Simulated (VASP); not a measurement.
# How precision settings and SCF solver change a VASP run on Au (Gold)

Aim: find what the precision settings and SCF solver change for Au (Gold), and what they cost. The series runs use PBEsol. The precision settings tried: PREC = Low; PREC = Medium; PREC = Normal; PREC = Single; PREC = Accurate; LREAL = Auto; ADDGRID = .TRUE.; LASPH = .TRUE.. The SCF solver tried: ALGO = Normal; ALGO = Fast; ALGO = VeryFast; ALGO = All; ALGO = Damped; AMIX = 0.1, BMIX = 0.01; AMIX = 0.8; IMIX = 1, AMIX = 0.2. The start is a cell from a database of measured crystal structures.

Calculated with VASP 6.6.1; PBEsol; plane waves and PAW (Au).

The database entry behind the starting cell differs from later determinations by our own check (0.1 to 0.3 % short, probably kX units), so it need not match the best structure at ambient conditions.

## 1. The starting structure

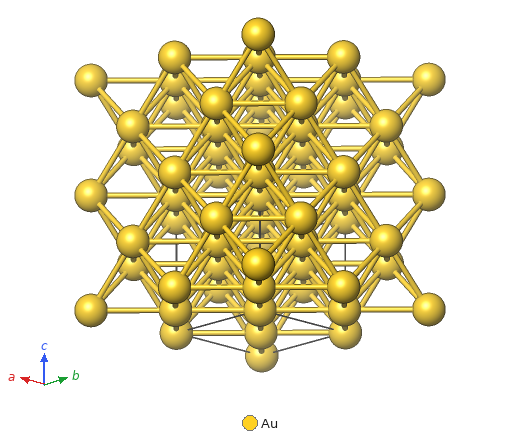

The cell as given, from a free direction (gold yellow). 2×2×2 cells are drawn. This picture shows the conventional cell, with its axes. Some periodic images of atoms are drawn too.

Structure file:

```
Au
1.0
     0.00000    2.03500    2.03500
     2.03500    0.00000    2.03500
     2.03500    2.03500    0.00000
Au
1
Direct
  0.00000 0.00000 0.00000
```

## 2. Precision settings: PREC = Low

PREC sets the FFT grids, and LREAL, ADDGRID and LASPH trade speed for accuracy. PBEsol restores the gradient expansion of exchange and is tuned for the cells of solids.

Input file INCAR:

```
SYSTEM = Au
PREC = Low
ENCUT = 400
EDIFF = 1E-06
NELM = 100
ISMEAR = -1
SIGMA = 0.05
LREAL = .FALSE.
ALGO = Normal
GGA = PS
NBANDS = 11
LORBIT = 11
LWAVE = .FALSE.
LCHARG = .FALSE.
KPAR = 2
ISIF = 2
```

Input file POSCAR:

```
Au
1.0
    0.0000000000      2.0350000000      2.0350000000
    2.0350000000      0.0000000000      2.0350000000
    2.0350000000      2.0350000000      0.0000000000
Au
1
Direct
    0.0000000000      0.0000000000      0.0000000000
```

Input file KPOINTS:

```
Automatic mesh
0
Gamma
8 8 8
0 0 0
```

Potentials, in the order of the species: Au (PBE family, release 64).

Launch:

```bash
$ mpirun -np 2 vasp_std
```

Log:

```text
[banner, memory and clock lines left out]
running    2 mpi-ranks, on    1 nodes
 distrk:  each k-point on    1 cores,    2 groups
 distr:  one band on    1 cores,    1 groups

 POSCAR found type information on POSCAR Au
 POSCAR found :  1 types and       1 ions
|                                                                             |
|               ----> ADVICE to this user running VASP <----                  |
|                                                                             |
|     You enforced a specific xc type in the INCAR file but a different       |
|     [... a line on the potential file left out ...]
|     I HOPE YOU KNOW WHAT YOU ARE DOING!                                     |
|                                                                             |

 LDA part: xc-table for (Slater+PW92), standard interpolation
 POSCAR, INCAR and KPOINTS ok, starting setup
 FFT: planning ... GRIDC
 FFT: planning ... GRID_SOFT
 FFT: planning ... GRID
 WAVECAR not read
 entering main loop
       N       E                     dE             d eps       ncg     rms          rms(c)
DAV:   1     0.372212727733E+02    0.37221E+02   -0.48122E+03   702   0.704E+02
DAV:   2    -0.381960326376E+01   -0.41041E+02   -0.39077E+02   722   0.171E+02
DAV:   3    -0.421723644517E+01   -0.39763E+00   -0.39752E+00   725   0.162E+01
DAV:   4    -0.421842146375E+01   -0.11850E-02   -0.11850E-02   728   0.104E+00
DAV:   5    -0.421842967986E+01   -0.82161E-05   -0.82172E-05   719   0.824E-02    0.101E+01
DAV:   6    -0.391209921908E+01    0.30633E+00   -0.87311E-01   680   0.789E+00    0.620E+00
DAV:   7    -0.388878030752E+01    0.23319E-01   -0.79728E-02   707   0.235E+00    0.290E+00
DAV:   8    -0.388576378307E+01    0.30165E-02   -0.17705E-03   680   0.411E-01    0.281E-01
DAV:   9    -0.388575626118E+01    0.75219E-05   -0.80086E-06   728   0.254E-02    0.972E-03
DAV:  10    -0.388575917542E+01   -0.29142E-05   -0.10838E-06   670   0.870E-03    0.103E-03
DAV:  11    -0.388575923563E+01   -0.60203E-07   -0.37797E-08   364   0.169E-03
   1 F= -.38857592E+01 E0= -.38832865E+01  d E =-.494549E-02
```

Run time: 1.8 s. Hardware: 2 MPI ranks of Intel Xeon Platinum 8488C (Sapphire Rapids), shared host; peak memory 0.18 GiB.

The logs omit lines about the potential files and the build; timing stands in the text.

OUTCAR, selected parts (step 2):

```text
ion  position               nearest neighbor table
   1  0.000  0.000  0.000-

  LATTYP: Found a face centered cubic cell.
 ALAT       =     4.0700000000

 Subroutine GETGRP returns: Found 48 space group operations
 (whereof 48 operations were pure point group operations)

The static configuration has the point symmetry O_h .

 Found     29 irreducible k-points:

   k-points           NKPTS =     29   k-points in BZ     NKDIM =     29   number of bands    NBANDS=     11

   dimension x,y,z NGX =    14 NGY =   14 NGZ =   14
   dimension x,y,z NGXF=    14 NGYF=   14 NGZF=   14

   ENCUT  =  400.0 eV  29.40 Ry    5.42 a.u.   4.69  4.69  4.69*2*pi/ulx,y,z

   NELECT =      11.0000    total number of electrons

 k-points in reciprocal lattice and weights: Automatic mesh
   0.00000000  0.00000000  0.00000000       0.002
   0.12500000  0.00000000  0.00000000       0.016
   0.25000000  0.00000000  0.00000000       0.016
   0.37500000  0.00000000  0.00000000       0.016
   0.50000000  0.00000000  0.00000000       0.008
   0.12500000  0.12500000  0.00000000       0.012
   0.25000000  0.12500000  0.00000000       0.047
   0.37500000  0.12500000  0.00000000       0.047
   0.50000000  0.12500000  0.00000000       0.047
[...]
-0.37500000  0.50000000  0.12500000       0.023
  -0.25000000  0.50000000  0.25000000       0.012

 average (electrostatic) potential at core
       1 -63.9185

 E-fermi :   9.4251

 k-point     1 :       0.0000    0.0000    0.0000
  band No.  band energies     occupation
    ...
      2       4.7321      2.00000
      3       4.7321      2.00000
      4       4.7321      2.00000
      5       6.2956      2.00000
      6       6.2956      2.00000
      7      23.9474      0.00000
      8      28.0071      0.00000
      9      28.0071      0.00000
     10      28.0073      0.00000
     11      32.9078      0.00000

 k-point     2 :       0.1250    0.0000    0.0000
  band No.  band energies     occupation
    ...
      2       4.5737      2.00000
      3       4.9002      2.00000
      4       4.9002      2.00000
      5       6.2345      2.00000
      6       6.2346      2.00000
      7      24.4317      0.00000
      8      25.4350      0.00000
      9      28.6405      0.00000
     10      28.6406      0.00000
     11      32.9883      0.00000

 k-point     3 :       0.2500    0.0000    0.0000
  band No.  band energies     occupation
    ...
      2       4.5769      2.00000
      3       5.0192      2.00000
      4       5.0193      2.00000
      5       6.4593      2.00000
      6       6.4594      2.00000
      7      20.6726      0.00000
      8      25.0433      0.00000
      9      29.5138      0.00000
     10      29.5139      0.00000
     11      31.2677      0.00000

  Total        0.2591574      0.2591574      0.2591574      0.0000000      0.0000000     -0.0000000
  in kB       24.6349105     24.6349105     24.6349105      0.0000000      0.0000000     -0.0000000
  external PRESSURE =      24.6349105 kB  Pullay stress =       0.0000000 kB

  energy-cutoff  :      400.00
  volume of cell :       16.85
      direct lattice vectors                 reciprocal lattice vectors
     0.000000000  2.035000000  2.035000000    -0.245700246  0.245700246  0.245700246
     2.035000000  0.000000000  2.035000000     0.245700246 -0.245700246  0.245700246
     2.035000000  2.035000000  0.000000000     0.245700246  0.245700246 -0.245700246

 POSITION                                       TOTAL-FORCE (eV/Angst)
 -----------------------------------------------------------------------------------
      0.00000      0.00000      0.00000        -0.000000      0.000000     -0.000000
 -----------------------------------------------------------------------------------
    total drift:                                0.000000      0.000000      0.000000

  FREE ENERGIE OF THE ION-ELECTRON SYSTEM (eV)
  ---------------------------------------------------
  free  energy   TOTEN  =        -3.8857592356 eV

  energy  without entropy=       -3.8808137442  energy(sigma->0) =       -3.88328649

 total charge
# of ion       s       p       d       tot
------------------------------------------
    1        0.544   0.362   8.753   9.660

[... 3 further parts left out ...]
```

This run has no spin polarisation. Its electron count is odd, so without a moment it is a metal by construction. The k-mesh is coarse for a metal. The PAW data sets were made with PBE, which is usual practice but a small mismatch for other functionals.

This step gave:

| Item | Value |
| --- | --- |
| SCF cycles | 11 |
| electrons | 11 |
| bands | 11 |
| irreducible k-points | 29 |
| symmetry operations | 48 |
| free energy (TOTEN) | -3.886 eV |
| energy at zero smearing | -3.883 eV |
| Fermi energy | 9.425 eV |
| pressure | 2.463 GPa |
| metallic | yes |

The series starts at -3.8833 eV an atom and 2.46 GPa, after 11 cycles in 1.8 s.

## 3. Precision settings: PREC = Medium

INCAR, as its differences from that of step 2:

```diff
@@ -1,3 +1,3 @@
 SYSTEM = Au
-PREC = Low
+PREC = Medium
 ENCUT = 400
```

POSCAR is that of step 2.

KPOINTS is that of step 2.

Launch:

```bash
$ mpirun -np 2 vasp_std
```

Log:

```text
[banner, memory and clock lines left out]
running    2 mpi-ranks, on    1 nodes
[...]
[... a notice as in an earlier step ...]

 LDA part: xc-table for (Slater+PW92), standard interpolation
 POSCAR, INCAR and KPOINTS ok, starting setup
[...]
entering main loop
       N       E                     dE             d eps       ncg     rms          rms(c)
DAV:   1     0.372219199768E+02    0.37222E+02   -0.48122E+03   702   0.704E+02
DAV:   2    -0.381895288203E+01   -0.41041E+02   -0.39077E+02   722   0.171E+02
DAV:   3    -0.421658378351E+01   -0.39763E+00   -0.39751E+00   725   0.162E+01
DAV:   4    -0.421776882228E+01   -0.11850E-02   -0.11850E-02   728   0.104E+00
[...]
DAV:   9    -0.388505057040E+01    0.76094E-05   -0.80144E-06   728   0.254E-02    0.970E-03
DAV:  10    -0.388505355352E+01   -0.29831E-05   -0.10824E-06   670   0.869E-03    0.805E-04
DAV:  11    -0.388505361831E+01   -0.64789E-07   -0.37634E-08   364   0.168E-03
   1 F= -.38850536E+01 E0= -.38825809E+01  d E =-.494553E-02
```

Run time: 2.8 s. Hardware: 2 MPI ranks; peak memory 0.18 GiB.

From OUTCAR (step 3):

```text
  Total        0.2603433      0.2603433      0.2603433      0.0000000      0.0000000     -0.0000000
  in kB       24.7476357     24.7476357     24.7476357      0.0000000      0.0000000     -0.0000000
  external PRESSURE =      24.7476357 kB  Pullay stress =       0.0000000 kB

 POSITION                                       TOTAL-FORCE (eV/Angst)
 -----------------------------------------------------------------------------------
      0.00000      0.00000      0.00000        -0.000000     -0.000000      0.000000
 -----------------------------------------------------------------------------------
    total drift:                               -0.000000     -0.000000      0.000000

  FREE ENERGIE OF THE ION-ELECTRON SYSTEM (eV)
  ---------------------------------------------------
  free  energy   TOTEN  =        -3.8850536183 eV

  energy  without entropy=       -3.8801080843  energy(sigma->0) =       -3.88258085

[... 2 parts as in an earlier step ...]

[... 1 further part left out ...]
[key lines of the parts left out:]
E-fermi :   9.4252
```

Against the first of the series the energy moves by +0.71 meV an atom and the pressure by +0.01 GPa, after 11 cycles in 2.8 s.

## 4. Precision settings: PREC = Normal

INCAR, as its differences from that of step 3:

```diff
@@ -1,3 +1,3 @@
 SYSTEM = Au
-PREC = Medium
+PREC = Normal
 ENCUT = 400
```

POSCAR is that of step 3.

KPOINTS is that of step 3.

Launch:

```bash
$ mpirun -np 2 vasp_std
```

Log:

```text
[... set-up lines as in an earlier step ...]
 entering main loop
       N       E                     dE             d eps       ncg     rms          rms(c)
DAV:   1     0.372222345108E+02    0.37222E+02   -0.48122E+03   702   0.704E+02
DAV:   2    -0.381870207632E+01   -0.41041E+02   -0.39078E+02   722   0.171E+02
DAV:   3    -0.421633366343E+01   -0.39763E+00   -0.39751E+00   725   0.162E+01
DAV:   4    -0.421751870001E+01   -0.11850E-02   -0.11850E-02   728   0.104E+00
[...]
DAV:   9    -0.388479691688E+01    0.77044E-05   -0.80115E-06   725   0.254E-02    0.970E-03
DAV:  10    -0.388479991689E+01   -0.30000E-05   -0.10815E-06   670   0.869E-03    0.800E-04
DAV:  11    -0.388479998095E+01   -0.64061E-07   -0.37516E-08   364   0.168E-03
   1 F= -.38848000E+01 E0= -.38823272E+01  d E =-.494553E-02
```

Run time: 2.8 s. Hardware: 2 MPI ranks; peak memory 0.2 GiB.

OUTCAR, selected parts (step 4):

```text
  Total        0.2600727      0.2600727      0.2600727      0.0000000     -0.0000000     -0.0000000
  in kB       24.7219133     24.7219133     24.7219133      0.0000000     -0.0000000     -0.0000000
  external PRESSURE =      24.7219133 kB  Pullay stress =       0.0000000 kB

 POSITION                                       TOTAL-FORCE (eV/Angst)
 -----------------------------------------------------------------------------------
      0.00000      0.00000      0.00000         0.000000      0.000000      0.000000
 -----------------------------------------------------------------------------------
    total drift:                               -0.000000     -0.000000     -0.000000

  FREE ENERGIE OF THE ION-ELECTRON SYSTEM (eV)
  ---------------------------------------------------
  free  energy   TOTEN  =        -3.8847999810 eV

  energy  without entropy=       -3.8798544465  energy(sigma->0) =       -3.88232721

[... 2 parts as in an earlier step ...]

[... 1 further part left out ...]
[key lines of the parts left out:]
E-fermi :   9.4252
```

Against the first of the series the energy moves by +0.96 meV an atom and the pressure by +0.01 GPa, after 11 cycles in 2.8 s.

## 5. Precision settings: PREC = Single

INCAR, as its differences from that of step 4:

```diff
@@ -1,3 +1,3 @@
 SYSTEM = Au
-PREC = Normal
+PREC = Single
 ENCUT = 400
```

POSCAR is that of step 4.

KPOINTS is that of step 4.

Launch:

```bash
$ mpirun -np 2 vasp_std
```

Log:

```text
[... set-up lines as in an earlier step ...]
 entering main loop
       N       E                     dE             d eps       ncg     rms          rms(c)
DAV:   1     0.372219871242E+02    0.37222E+02   -0.48123E+03   702   0.704E+02
DAV:   2    -0.381883051029E+01   -0.41041E+02   -0.39077E+02   722   0.171E+02
DAV:   3    -0.421645094314E+01   -0.39762E+00   -0.39750E+00   725   0.162E+01
DAV:   4    -0.421763596841E+01   -0.11850E-02   -0.11850E-02   728   0.104E+00
[...]
DAV:   9    -0.388490031312E+01    0.75235E-05   -0.80145E-06   728   0.254E-02    0.970E-03
DAV:  10    -0.388490327270E+01   -0.29596E-05   -0.10811E-06   670   0.868E-03    0.801E-04
DAV:  11    -0.388490333543E+01   -0.62732E-07   -0.37555E-08   364   0.168E-03
   1 F= -.38849033E+01 E0= -.38824306E+01  d E =-.494552E-02
```

It took 2.8 s on 2 MPI ranks; peak memory 0.19 GiB; 2.1 s of CPU time.

From OUTCAR (step 5):

```text
  Total        0.2598139      0.2598139      0.2598139      0.0000000      0.0000000      0.0000000
  in kB       24.6973170     24.6973170     24.6973170      0.0000000      0.0000000      0.0000000
  external PRESSURE =      24.6973170 kB  Pullay stress =       0.0000000 kB

 POSITION                                       TOTAL-FORCE (eV/Angst)
 -----------------------------------------------------------------------------------
      0.00000      0.00000      0.00000        -0.000000     -0.000000     -0.000000
 -----------------------------------------------------------------------------------
    total drift:                                0.000000      0.000000      0.000000

  FREE ENERGIE OF THE ION-ELECTRON SYSTEM (eV)
  ---------------------------------------------------
  free  energy   TOTEN  =        -3.8849033354 eV

  energy  without entropy=       -3.8799578159  energy(sigma->0) =       -3.88243058

[... 2 parts as in an earlier step ...]

[... 1 further part left out ...]
[key lines of the parts left out:]
E-fermi :   9.4252
```

Against the first of the series the energy moves by +0.86 meV an atom and the pressure by +0.01 GPa, after 11 cycles in 2.8 s.

## 6. Precision settings: PREC = Accurate

INCAR, as its differences from that of step 5:

```diff
@@ -1,3 +1,3 @@
 SYSTEM = Au
-PREC = Single
+PREC = Accurate
 ENCUT = 400
```

POSCAR is that of step 5.

KPOINTS is that of step 5.

Launch:

```bash
$ mpirun -np 2 vasp_std
```

Log:

```text
[... set-up lines as in an earlier step ...]
 entering main loop
       N       E                     dE             d eps       ncg     rms          rms(c)
DAV:   1     0.372221368303E+02    0.37222E+02   -0.48123E+03   702   0.704E+02
DAV:   2    -0.381870878997E+01   -0.41041E+02   -0.39077E+02   722   0.171E+02
DAV:   3    -0.421632966964E+01   -0.39762E+00   -0.39750E+00   725   0.162E+01
DAV:   4    -0.421751469276E+01   -0.11850E-02   -0.11850E-02   728   0.104E+00
[...]
DAV:   9    -0.388477904122E+01    0.75856E-05   -0.80114E-06   725   0.254E-02    0.970E-03
DAV:  10    -0.388478200616E+01   -0.29649E-05   -0.10807E-06   670   0.868E-03    0.798E-04
DAV:  11    -0.388478207012E+01   -0.63957E-07   -0.37514E-08   364   0.168E-03
   1 F= -.38847821E+01 E0= -.38823093E+01  d E =-.494552E-02
```

Wall time 3.6 s (2 MPI ranks); peak memory 0.22 GiB.

From OUTCAR (step 6):

```text
  Total        0.2596509      0.2596509      0.2596509      0.0000000      0.0000000      0.0000000
  in kB       24.6818246     24.6818246     24.6818246      0.0000000      0.0000000      0.0000000
  external PRESSURE =      24.6818246 kB  Pullay stress =       0.0000000 kB

  FREE ENERGIE OF THE ION-ELECTRON SYSTEM (eV)
  ---------------------------------------------------
  free  energy   TOTEN  =        -3.8847820701 eV

  energy  without entropy=       -3.8798365468  energy(sigma->0) =       -3.88230931

[... 3 parts as in an earlier step ...]

[... 1 further part left out ...]
[key lines of the parts left out:]
E-fermi :   9.4252
```

Against the first of the series the energy moves by +0.98 meV an atom while the pressure stays within 0.01 GPa, after 11 cycles in 3.6 s.

## 7. Precision settings: LREAL = Auto

INCAR, as its differences from that of step 6:

```diff
@@ -7,3 +7,3 @@
 SIGMA = 0.05
-LREAL = .FALSE.
+LREAL = Auto
 ALGO = Normal
```

POSCAR is that of step 6.

KPOINTS is that of step 6.

Launch:

```bash
$ mpirun -np 2 vasp_std
```

Log:

```text
[banner, memory and clock lines left out]
running    2 mpi-ranks, on    1 nodes
[...]
|                                                                             |
|               ----> ADVICE to this user running VASP <----                  |
|                                                                             |
|     You have a (more or less) 'small supercell' and for smaller cells       |
|     it is recommended to use the reciprocal-space projection scheme!        |
|     The real-space optimization is not efficient for small cells and it     |
|     is also less accurate ...                                               |
|     Therefore, set LREAL=.FALSE. in the INCAR file.                         |
|                                                                             |

 [... a notice as in an earlier step ...]

 LDA part: xc-table for (Slater+PW92), standard interpolation
 POSCAR, INCAR and KPOINTS ok, starting setup
[...]
entering main loop
       N       E                     dE             d eps       ncg     rms          rms(c)
DAV:   1     0.372208257476E+02    0.37221E+02   -0.48123E+03   702   0.704E+02
DAV:   2    -0.381941528147E+01   -0.41040E+02   -0.39077E+02   722   0.171E+02
DAV:   3    -0.421702815331E+01   -0.39761E+00   -0.39750E+00   725   0.162E+01
DAV:   4    -0.421821317952E+01   -0.11850E-02   -0.11850E-02   728   0.104E+00
[...]
DAV:   9    -0.388546866273E+01    0.75890E-05   -0.80105E-06   725   0.254E-02    0.970E-03
DAV:  10    -0.388547162701E+01   -0.29643E-05   -0.10808E-06   670   0.868E-03    0.795E-04
DAV:  11    -0.388547169156E+01   -0.64549E-07   -0.37521E-08   364   0.168E-03
   1 F= -.38854717E+01 E0= -.38829989E+01  d E =-.494553E-02
```

Run time: 4.2 s. Hardware: 2 MPI ranks; peak memory 0.24 GiB.

OUTCAR, selected parts (step 7):

```text
  Total        0.2508347      0.2508347      0.2508347     -0.0000000      0.0000000     -0.0000000
  in kB       23.8437759     23.8437759     23.8437759     -0.0000000      0.0000000     -0.0000000
  external PRESSURE =      23.8437759 kB  Pullay stress =       0.0000000 kB

 POSITION                                       TOTAL-FORCE (eV/Angst)
 -----------------------------------------------------------------------------------
      0.00000      0.00000      0.00000         0.000000     -0.000000     -0.000000
 -----------------------------------------------------------------------------------
    total drift:                                0.000000     -0.000000      0.000000

  FREE ENERGIE OF THE ION-ELECTRON SYSTEM (eV)
  ---------------------------------------------------
  free  energy   TOTEN  =        -3.8854716916 eV

  energy  without entropy=       -3.8805261641  energy(sigma->0) =       -3.88299893

[... 2 parts as in an earlier step ...]

[... 1 further part left out ...]
[key lines of the parts left out:]
E-fermi :   9.4251
```

Against PREC = Accurate, on which this run builds, the energy moves by -0.69 meV an atom and the pressure by -0.08 GPa, after 11 cycles in 4.2 s.

[end of part 1 of 3]

[Lines on the potential files, build, host, timing and source positions are cut from VASP's logs without a mark.]

[Logs are printed without paths, hosts, clocks, repeated set-up lines and the standing remarks that a program may print on its own settings, such as how far it seeks lower states.]

[Hosts, paths, dates, database ids (printed as entryN), source tags and the programs' standing remarks are cut or masked in the printed files.]

[A measured line is paired with the nearest computed mode of its activity, which favours agreement.]

[In band tables of VASP the shares of atoms and orbitals are scaled to a sum of 1 inside the atoms' spheres.]
